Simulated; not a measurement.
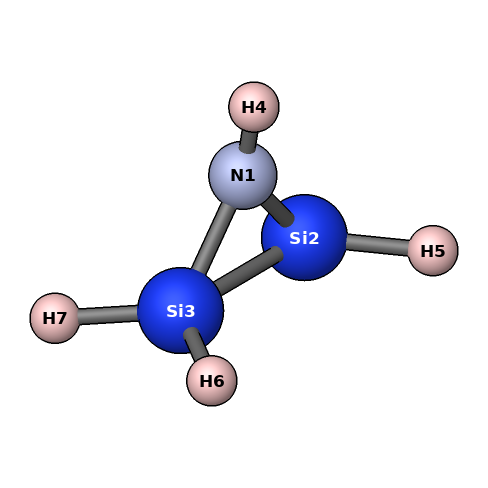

The questions are on Mulliken charges. State: neutral, doublet. The geometry was computed by an optimisation with PBE0-D4/def2-TZVP. No frequency run is at hand to confirm it as a minimum. Level of theory: UKS PBE0-D4/def2-TZVP.

Q: Which atom carries the highest charge (most positive or least negative)?

A: H4 (0.22 e).

Q: And the lowest?

A: N1 (−0.50 e).

Give the Mulliken charges atom by atom.

```
atom  value (e)
  N1      −0.50
 Si2       0.11
 Si3       0.21
  H4       0.22
  H5      −0.01
  H6      −0.02
  H7      −0.02
```

Mulliken values depend strongly on the basis set and can even reverse the polarity of a bond.

Time and hardware: the PBE0-D4/def2-TZVP relaxation behind this (7 atoms in its input) took 38 s (wall time) on 2 threads of Arm Neoverse V1. The host was shared, so the time is rough. The program was a development build.
